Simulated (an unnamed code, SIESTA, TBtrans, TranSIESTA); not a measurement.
# Transport through Pb chain with one Ti atom in line (relaxed at zero bias, lead layers held), part 3 of 6

Aim: how much does the transmission of Pb chain with one Ti atom in line (relaxed at zero bias, lead layers held) hang on the level of theory, and what does each level cost? The current runs along the third cell vector; the first and last atoms are layers of the leads.

SIESTA 5.4.2, the unnamed code, TranSIESTA 5.4.2 and TBtrans 5.4.2; PBE, numerical atomic orbitals (DZP), PseudoDojo norm-conserving files converted to PSML; other levels are named step by step (the session's first sound run).

So far, transmission at the Fermi level: step 3 (the same cell by plane waves) 2.53.

### Step 5. The junction at zero bias, case PBE, DZP

This step: PBE, numerical atomic orbitals (DZP), PseudoDojo norm-conserving files converted to PSML; open system by non-equilibrium Green functions (TranSIESTA 5.4.2).

System of this step: Pb chain with one Ti atom in line as built, then relaxed. The cell holds 11 atoms: 10 Pb and 1 Ti. Its edges and angles: a = 9.000 Å, b = 9.000 Å, c = 31.158 Å, α = 90.0°, β = 90.0°, γ = 90.0°. Regions: left electrode layer, 3 atoms (3 Pb); scattering region, 5 atoms (4 Pb and 1 Ti); right electrode layer, 3 atoms (3 Pb). Vacuum lies along a and b. The structure's axis is c.

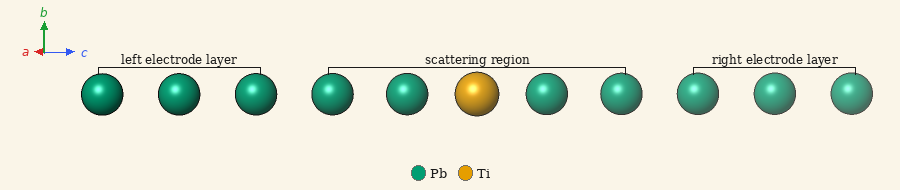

The cell of this step (lead teal, titanium orange).

The scattering region is made self-consistent with the leads attached; the density comes from a contour in the complex plane, and the charge is free to flow in or out.

Input file DEV.fdf:

```
SystemLabel DEV
NumberOfAtoms 11
NumberOfSpecies 2
%block ChemicalSpeciesLabel
  1 82 Pb
  2 22 Ti
%endblock ChemicalSpeciesLabel
LatticeConstant 1.0 Ang
%block LatticeVectors
  9.000000 0.000000 0.000000
  0.000000 9.000000 0.000000
  0.000000 0.000000 31.157800
%endblock LatticeVectors
AtomicCoordinatesFormat Ang
%block AtomicCoordinatesAndAtomicSpecies
  4.500000 4.500000 1.450000 1
  4.500000 4.500000 4.350000 1
  4.500000 4.500000 7.250000 1
  4.500000 4.500000 10.133469 1
  4.500000 4.500000 12.945964 1
  4.500000 4.500000 15.578900 2
  4.500000 4.500000 18.211836 1
  4.500000 4.500000 21.024331 1
  4.500000 4.500000 23.907800 1
  4.500000 4.500000 26.807800 1
  4.500000 4.500000 29.707800 1
%endblock AtomicCoordinatesAndAtomicSpecies
XC.Functional GGA
XC.Authors PBE
PAO.BasisSize DZP
PAO.EnergyShift 0.01 Ry
PAO.SplitNorm 0.15
Mesh.Cutoff 300 Ry
ElectronicTemperature 300 K
Spin non-polarized
MaxSCFIterations 200
SCF.MustConverge true
SCF.DM.Tolerance 0.002
SCF.H.Tolerance 0.03 eV
TS.SCF.DM.Tolerance 0.0001
TS.SCF.H.Tolerance 2.205e-04 Ry
SCF.Mixer.Method Pulay
SCF.Mixer.Weight 0.1
SCF.Mixer.History 10
WriteMullikenPop 1
%block kgrid.MonkhorstPack
  1 0 0 0.0
  0 1 0 0.0
  0 0 5 0.0
%endblock kgrid.MonkhorstPack
%block TS.Elecs
  Left
  Right
%endblock TS.Elecs
%block TS.Elec.Left
  HS ELEC.TSHS
  DM-init bulk
  chemical-potential Left
  semi-inf-direction -A3
  electrode-position 1
  bulk true
  Eta 0.0001 eV
  Out-of-core true
  tbt.Out-of-core false
%endblock TS.Elec.Left
%block TS.Elec.Right
  HS ELEC.TSHS
  DM-init bulk
  chemical-potential Right
  semi-inf-direction +A3
  electrode-position end -1
  bulk true
  Eta 0.0001 eV
  Out-of-core true
  tbt.Out-of-core false
%endblock TS.Elec.Right
%block TS.ChemPots
  Left
  Right
%endblock TS.ChemPots
%block TS.ChemPot.Left
  mu V/2
  contour.eq
    begin
      C-Left
      T-Left
    end
%endblock TS.ChemPot.Left
%block TS.Contour.C-Left
  part circle
  from -80.0 eV + V/2 to -10 kT + V/2
  points 40
  method g-legendre
%endblock TS.Contour.C-Left
%block TS.Contour.T-Left
  part tail
  from prev to inf
  points 10
  method g-fermi
%endblock TS.Contour.T-Left
%block TS.ChemPot.Right
  mu -V/2
  contour.eq
    begin
      C-Right
      T-Right
    end
%endblock TS.ChemPot.Right
%block TS.Contour.C-Right
  part circle
  from -80.0 eV - V/2 to -10 kT - V/2
  points 40
  method g-legendre
%endblock TS.Contour.C-Right
%block TS.Contour.T-Right
  part tail
  from prev to inf
  points 10
  method g-fermi
%endblock TS.Contour.T-Right
TS.Elecs.Neglect.Principal true
TS.Contours.Eq.Pole 2.5 eV
%block TS.Contours.nEq
  neq
%endblock TS.Contours.nEq
%block TS.Contour.nEq.neq
  part line
  from -|V|/2 - 5 kT to |V|/2 + 5 kT
  delta 0.02 eV
  method mid-rule
%endblock TS.Contour.nEq.neq
SaveElectrostaticPotential true
DM.UseSaveDM true
SolutionMethod transiesta
TS.Voltage 0 eV
TS.SCF.dQ.Converge false
TS.Contours.nEq.Eta 0.005 eV
```

The run is started by

```sh
$ OMP_NUM_THREADS=1 mpirun -n 4 siesta DEV.fdf > dzp.scf0.out
```

Output:

```text
[set-up: chosen lines alone; mixer, timer, moment and ruler lines and repeats of a warning are left out throughout]
                           *  WELCOME TO SIESTA  *
reinit: Reading from file DEV.fdf
reinit: System Label: DEV
Semicore shell(s) with 10 electrons included in the valence for Pb
Semicore shell(s) with  8 electrons included in the valence for Ti
# WARNING: This information might be incomplete!
siesta: System type = chain
initatomlists: Number of atoms, orbitals, and projectors:     11   199   198
redata: Spin configuration                          = none
redata: Mesh Cutoff                                 =   300.0000 Ry
redata: Max. number of SCF Iter                     =      200
Total number of electrons:   152.000000
siesta: k-grid: Number of k-points = 3
ts: Voltage                                         =    0.0000 Volts
ts: Electronic temperature                          =  300.000000 K
ts: Solution method                                 =    BTD
ts:           >> Electrodes <<
ts: >> Left
ts:   Semi-infinite direction for electrode         = negative wrt. E3
ts:   Chemical shift                                =    0.000000 eV
ts:   Electronic temperature                        =  300.000000 K
ts:   Bulk H, S in electrode region                 =    T
ts: >> Right
ts:   Semi-infinite direction for electrode         = positive wrt. E3
ts:   Chemical shift                                =    0.000000 eV
ts:   Electronic temperature                        =  300.000000 K
ts:   Bulk H, S in electrode region                 =    T
ts:            >> Residual contour <<
ts:    Number of poles                              =   16
ts:          >> Equilibrium contour <<
 Left principal cell is perfect!
 Right principal cell is perfect!
Attempting to read DM, EDM from TSDE file... Failed...
Attempting to read DM from file... Failed...
transiesta: Initialization run using siesta
InitMesh: MESH = 96 x 96 x 360 = 3317760
InitMesh: Mesh cutoff (required, used) =   300.000   314.456 Ry
[...]
iscf     Eharris(eV)        E_KS(eV)     FreeEng(eV)     dDmax    Ef(eV) dHmax(eV)
   scf:    1   -20710.009828   -20724.838444   -20724.878931  1.680362 -3.162673 27.267787
   scf:    2   -19911.532653   -20491.956821   -20492.064152  1.574479 -3.921188119.829322
   scf:    3   -20653.362972   -20731.477939   -20731.508864  1.574482 -3.200267 19.719872
   scf:    4   -20731.662332   -20731.601365   -20731.632251  0.022082 -3.275836 19.471404
   scf:    5   -20737.548904   -20734.887227   -20734.921403  0.089998 -3.480018 12.763452
   scf:    6   -20711.678224   -20731.209102   -20731.312638  0.491862 -3.921046 19.243180
   scf:    7   -20731.049563   -20736.688247   -20736.723159  0.491187 -3.857429  6.385645
   scf:    8   -20736.880041   -20736.795251   -20736.830913  0.015942 -3.842569  6.207661
   scf:    9   -20736.929063   -20736.865957   -20736.903894  0.019134 -3.856497  5.776978
   scf:   10   -20732.277838   -20736.266255   -20736.352744  0.333612 -3.880777  8.175698
   scf:   11   -20736.022046   -20737.270168   -20737.321388  0.269802 -3.838149  3.329232
   scf:   12   -20737.234946   -20737.253020   -20737.303933  0.002192 -3.839972  3.480833
   scf:   13   -20737.205218   -20737.415591   -20737.482971  0.105113 -3.855898  1.228521
   scf:   14   -20737.453482   -20737.438298   -20737.503446  0.016590 -3.853982  0.568691
   scf:   15   -20737.448574   -20737.445403   -20737.508839  0.011592 -3.851389  0.088153
   scf:   16   -20737.444527   -20737.445760   -20737.508136  0.007036 -3.849833  0.218939
   scf:   17   -20737.445944   -20737.446000   -20737.508835  0.003250 -3.850204  0.086875
   scf:   18   -20737.445676   -20737.445876   -20737.508961  0.001854 -3.850475  0.020438
SCF Convergence by DM+H criterion
max |DM_out - DM_in|         :     0.0018543987
max |H_out - H_in|      (eV) :     0.0204383152
SCF cycle converged after 18 iterations
[...]
*  WELCOME TO TRANSIESTA  *
[...]
transiesta: Initializing bulk DM in electrodes.
[...]
transiesta: Charge distribution, target =    152.00000
Total charge                  [Q]  :    152.02669
Device                        [D]  :     67.08889
Left                          [E1] :    41.09256
Left                 / device [C1] :     0.92262
Right                         [E2] :    41.09256
Right                / device [C2] :     0.92262
Other                         [O]  :      0.90744
Excess charge                [dQ]  :  2.66853E-02
ts-q:         D        E1        C1        E2        C2         dQ
ts-q:    67.483    41.093     0.952    41.093     0.952  0.480E+00
[...]
iscf     Eharris(eV)        E_KS(eV)     FreeEng(eV)     dDmax    Ef(eV) dHmax(eV)
ts-scf:    1   -24025.791897   -24024.517848   -24024.517848  0.131077 -3.850475  5.665864
ts-q:    65.315    41.093     0.833    41.093     0.833 -0.193E+01
ts-scf:    2   -23959.697954   -24004.796940   -24004.796940  0.278756 -3.850475 23.442945
ts-q:    66.707    41.093     0.908    41.093     0.908 -0.385E+00
[... further lines left out ...]
ts-q:    66.961    41.093     0.904    41.093     0.904 -0.139E+00
ts-scf:    8   -24021.516488   -24021.604385   -24021.604385  0.006291 -3.850475  2.750512
ts-q:    66.975    41.093     0.905    41.093     0.905 -0.122E+00
ts-scf:    9   -24021.779721   -24021.688632   -24021.688632  0.008950 -3.850475  2.477173
ts-q:    67.115    41.093     0.904    41.093     0.904  0.164E-01
ts-scf:   10   -24022.676105   -24022.252216   -24022.252216  0.067666 -3.850475  0.541465
ts-q:    67.076    41.093     0.904    41.093     0.904 -0.228E-01
ts-scf:   11   -24021.939182   -24022.104675   -24022.104675  0.016360 -3.850475  0.213134
ts-q:    67.089    41.093     0.905    41.093     0.905 -0.942E-02
ts-scf:   12   -24022.238192   -24022.170632   -24022.170632  0.005245 -3.850475  0.009337
ts-q:    67.088    41.093     0.905    41.093     0.905 -0.101E-01
ts-scf:   13   -24022.166299   -24022.168528   -24022.168528  0.000619 -3.850475  0.026979
ts-q:    67.088    41.093     0.905    41.093     0.905 -0.107E-01
ts-scf:   14   -24022.165742   -24022.167194   -24022.167194  0.001226 -3.850475  0.040455
ts-q:    67.090    41.093     0.905    41.093     0.905 -0.811E-02
ts-scf:   15   -24022.186802   -24022.176799   -24022.176799  0.001861 -3.850475  0.015058
ts-q:    67.090    41.093     0.905    41.093     0.905 -0.803E-02
ts-scf:   16   -24022.177971   -24022.177378   -24022.177378  0.000905 -3.850475  0.017039
ts-q:    67.090    41.093     0.905    41.093     0.905 -0.860E-02
ts-scf:   17   -24022.173099   -24022.175289   -24022.175289  0.001102 -3.850475  0.005133
ts-q:    67.090    41.093     0.905    41.093     0.905 -0.875E-02
ts-scf:   18   -24022.174236   -24022.174775   -24022.174775  0.000416 -3.850475  0.002255
ts-q:    67.090    41.093     0.905    41.093     0.905 -0.876E-02
ts-scf:   19   -24022.174684   -24022.174731   -24022.174731  0.000013 -3.850475  0.002014
SCF Convergence by DM+H criterion
max |DM_out - DM_in|         :     0.0000130837
max |H_out - H_in|      (eV) :     0.0020144755
     Q(TS) - Q(dev)          :    -0.0087569820
SCF cycle converged after 19 iterations
[...]
siesta: E_KS(eV) =           -20737.6743
[...]
Max    0.157740    constrained
[...]
Max    0.157740    constrained
[...]
transiesta: Charge distribution, target =    152.00000
Total charge                  [Q]  :    151.99124
Device                        [D]  :     67.08957
Left                          [E1] :    41.09256
Left                 / device [C1] :     0.90456
Right                         [E2] :    41.09256
Right                / device [C2] :     0.90456
Other                         [O]  :      0.90744
Excess charge                [dQ]  : -8.75698E-03
[...]
siesta: Final energy (eV):
siesta:  Band Struct. =   -2753.435737
siesta:       Kinetic =   10046.251077
siesta:       Hartree =   13053.784625
siesta:         Edftu =       0.000000
siesta:       Eso     =       0.000000
siesta:    Ext. field =       0.000000
siesta:         Exch. =   -5311.422915
siesta:         Corr. =    -355.987301
siesta:     Bulk bias =       0.000000
siesta:   Exch.-corr. =   -5667.410216
siesta:  Ion-electron =  -35564.848101
siesta:       Ion-ion =   -2605.451671
siesta:       Ekinion =       0.000000
siesta: D3 dispersion =       0.000000
siesta:         Total =  -20737.674287
ts:         E-dN  =       0.000000
ts:     Band Stru =   -1329.972592
ts:       Kinetic =    4413.181110
ts:      Ion-elec =  -33216.278578
ts:         Total =  -24022.174731
siesta:         Fermi =      -3.850475
siesta: Atomic forces (eV/Ang):
siesta:      1    0.000000    0.000000    0.000179
siesta:      2    0.000000   -0.000000    0.034616
siesta:      3   -0.000000   -0.000000   -0.121964
siesta:      4   -0.000000    0.000000   -0.157740
siesta:      5   -0.000000    0.000000    0.062716
siesta:      6    0.000000   -0.000000   -0.000004
siesta:      7   -0.000000    0.000000   -0.062726
siesta:      8    0.000000   -0.000000    0.157739
siesta:      9    0.000000    0.000000    0.121966
siesta:     10    0.000000   -0.000000   -0.034609
siesta:     11    0.000000   -0.000000   -0.000174
siesta: ----------------------------------------
siesta:    Tot    0.000000   -0.000000   -0.000000
[...]
WARNING: BASIS_ENTHALPY and BASIS_HARRIS_ENTHALPY files are deprecated. They will be removed in future releases.
[...]
Mulliken Atomic Populations:
Atom #   charge [q] valence [e]  Species
     1    -0.000000   14.000000  Pb
     2    -0.000600   14.000600  Pb
     3     0.002042   13.997958  Pb
     4    -0.018144   14.018144  Pb
     5    -0.039820   14.039820  Pb
     6     0.121802   11.878198  Ti
     7    -0.039820   14.039820  Pb
     8    -0.018145   14.018145  Pb
     9     0.002041   13.997959  Pb
    10    -0.000600   14.000600  Pb
    11     0.000000   14.000000  Pb
--------------------
 Total     0.008757
[...]
dhscf: Vacuum level (max, mean) =    0.001991   -0.115318 eV
[...]
Job completed
Job completed
```

Numbers from this step:

* orbitals: 199
* excess charge of the open region: -0.00876 e

The open region is not held to a fixed charge; it ends 0.0088 electron under neutrality, which is small.

### Step 6. Transmission at zero bias, case PBE, DZP

This step: PBE, numerical atomic orbitals (DZP), PseudoDojo norm-conserving files converted to PSML; open system by non-equilibrium Green functions (TBtrans 5.4.2).

With the Hamiltonian fixed, the transmission follows on an energy grid along the real axis; no further self-consistency is needed.

Input file TBT.fdf:

```
TS.Voltage 0 eV
%block TBT.k
  1 0 0 0.0
  0 1 0 0.0
  0 0 1 0.0
%endblock TBT.k
%block TBT.Contour.line
  from -2.0125 eV to 2.0125 eV
  delta 0.025 eV
  method mid-rule
%endblock TBT.Contour.line
TBT.T.Bulk true
TBT.DOS.Gf true
TBT.T.Eig 3
TBT.Elecs.Eta 0.0001 eV
TBT.DOS.A true
TBT.Current.Orb true
%include DEV.fdf
```

The run is started by

```sh
$ OMP_NUM_THREADS=1 mpirun -n 4 tbtrans TBT.fdf > dzp.tbt0.out
```

Output:

```text
[set-up: chosen lines alone; mixer, timer, moment and ruler lines and repeats of a warning are left out throughout]
                           *  WELCOME TO TBtrans  *
reinit: Reading from file TBT.fdf
reinit: System Label: DEV
tbt: Number of transport k-points = 1
tbt: Electronic temperature (reference)             =  300.0000 K
tbt: No applied bias
tbt:           >> Electrodes <<
tbt: >> Left
tbt:   Chemical shift                               =    0.000000 eV
tbt:   Electronic temperature                       =  300.000000 K
tbt:   Electrode self-energy imaginary Eta          =  0.1000E-03 eV
tbt: >> Right
tbt:   Chemical shift                               =    0.000000 eV
tbt:   Electronic temperature                       =  300.000000 K
tbt:   Electrode self-energy imaginary Eta          =  0.1000E-03 eV
ts:              >> TBtrans contour <<
 Left principal cell is perfect!
 Right principal cell is perfect!
Region (5): [A]-device
  [ 4 -- 8 ]
  [ 1 -- 3 ]
  [ 4 -- 5 ]
  [ 9 -- 11 ]
  [ 7 -- 8 ]
Region (3): [TRI] device region
tbt: Estimated file size of DEV.TBT.nc: 4.458 MB
[...]
Currents (ensure entire Fermi function window):
Left -> Right, V [V] / I [A]:  0.00000     V /  0.00000     A
Left -> Right, V [V] / P [W]:  0.00000     V /  0.00000     W
```

Numbers from this step:

- transmission at the Fermi level: 2.573
- open channels of the lead: 2.999
- conductance: 2.578 G₀
- thermopower: -0.8120 μV/K

One spin. Transmission against energy, zero at the Fermi level:

```
energy (eV)  transmission
    -2.0000         0.887
    -1.7500         0.803
    -1.5000         0.738
    -1.2500         0.688
    -1.0000         0.651
    -0.7500         0.625
    -0.5000          2.60
    -0.2500          2.58
     0.0000          2.57
     0.1750          2.89
     0.2500          2.21
     0.5000          2.40
     0.7500          2.40
     1.0000          2.39
     1.2500          2.40
     1.5000          2.42
     1.7500          2.46
     2.0000          2.50
```

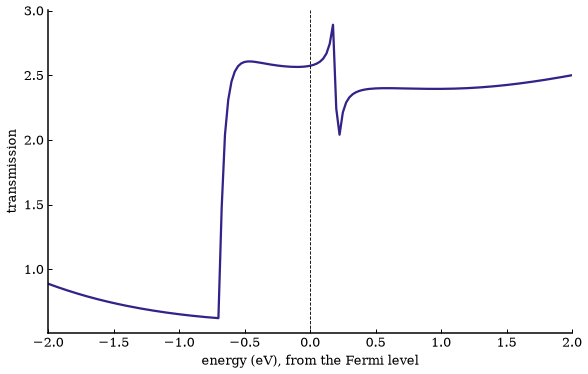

Transmission, plotted against energy.

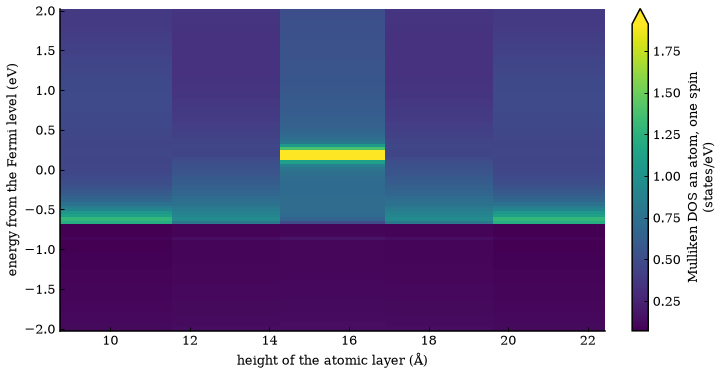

Mulliken DOS an atom, one spin over height of the atomic layer and energy from the Fermi level.

One spin. Open channels of the lead against energy, zero at the Fermi level:

```
energy (eV)  open channels of the lead
     -2.000                      1.000
     -1.500                      1.000
     -1.000                      1.000
     -0.500                       3.00
      0.000                       3.00
      0.500                       3.00
      1.000                       3.00
      1.500                       3.00
      2.000                       3.00
```

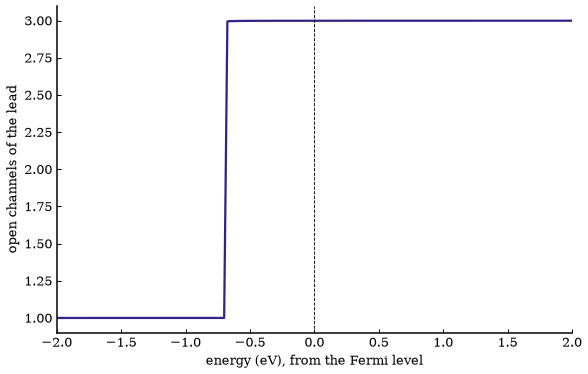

Open channels of the lead, plotted against energy.

The density of states, device has structure finer than the step of the table below, so its rows give means over 0.2 eV, whole bins alone (the curve runs from -2 to 2 eV). Peaks (eV: height): 0.20: 24.7.

One spin; device region. Table of density of states, device by energy, zero at the Fermi level; means over each step:

```
energy (eV)  density of states, device (states/eV)
       -1.8                                  0.581
       -1.6                                  0.539
       -1.4                                  0.503
       -1.2                                  0.473
       -1.0                                  0.449
       -0.8                                  0.455
       -0.6                                   4.46
       -0.4                                   3.67
       -0.2                                   3.02
        0.0                                   2.84
        0.2                                   7.31
        0.4                                   2.55
        0.6                                   2.37
        0.8                                   2.30
        1.0                                   2.23
        1.2                                   2.16
        1.4                                   2.09
        1.6                                   2.02
        1.8                                   1.99
```

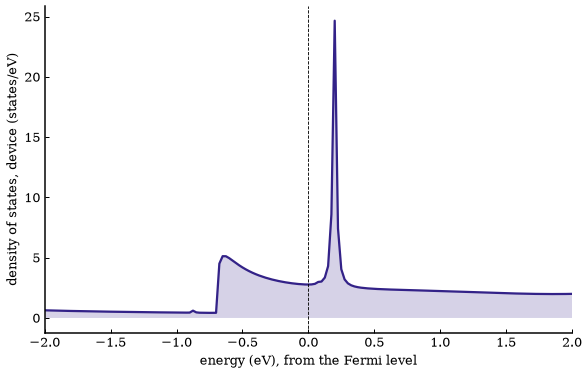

Density of states, device, plotted against energy.

The eigenchannel transmission by energy, zero at the Fermi level:

```
energy (eV)  channel 1  channel 2  channel 3
     -2.000      0.887    2.2e-12    8.0e-13
     -1.800      0.818    2.1e-12    7.0e-13
     -1.600      0.762    2.1e-12    5.4e-13
     -1.400      0.716    2.1e-12    3.4e-13
     -1.200      0.680    4.8e-12    4.8e-12
     -1.000      0.651    3.7e-10    3.7e-10
     -0.800      0.629     6.5e-8     6.5e-8
     -0.600      0.919      0.919      0.614
     -0.400      0.998      0.998      0.605
     -0.200      0.982      0.982      0.606
      0.000      0.970      0.970      0.633
      0.200      0.960      0.960      0.320
      0.400      0.950      0.950      0.485
      0.600      0.940      0.940      0.519
      0.800      0.932      0.932      0.532
      1.000      0.927      0.927      0.540
      1.200      0.927      0.927      0.547
      1.400      0.931      0.931      0.553
      1.600      0.938      0.938      0.560
      1.800      0.949      0.949      0.567
      2.000      0.963      0.963      0.575
```

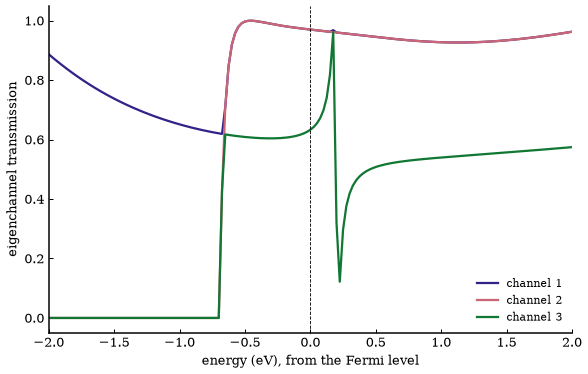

Eigenchannel transmission, plotted against energy.

The conductance is 2.58 G0. The largest eigenchannels at the Fermi level pass 0.97, 0.97 and 0.63. By hand: With G0 = 2e²/h = 77.48 µS, G = 2.58 × 77.48 µS = 200 µS, a resistance of 5.01 kΩ. Mott's formula S = −(π²k²T/3e) d ln T/dE has the factor 7.33 µV/K × eV at 300 K; T(−0.05 eV) = 2.566 and T(+0.05 eV) = 2.590 give a slope of 0.0908 per eV and S ≈ -0.666 µV/K, against -0.812 from the full integral. The shot noise follows from the channels: F = ΣT(1 − T)/ΣT = 0.290 / 2.57 = 0.11.

(Part 3 of 6 ends here.)

[Logs are printed without paths, hosts, clocks, repeated set-up lines and the standing remarks that a program may print on its own settings, such as how far it seeks lower states.]

[Hosts, paths, dates, database ids (printed as entryN), source tags and the programs' standing remarks are cut or masked in the printed files.]

[The hand estimate by Mott's formula is printed only where it lies within 25 % of the full integral.]
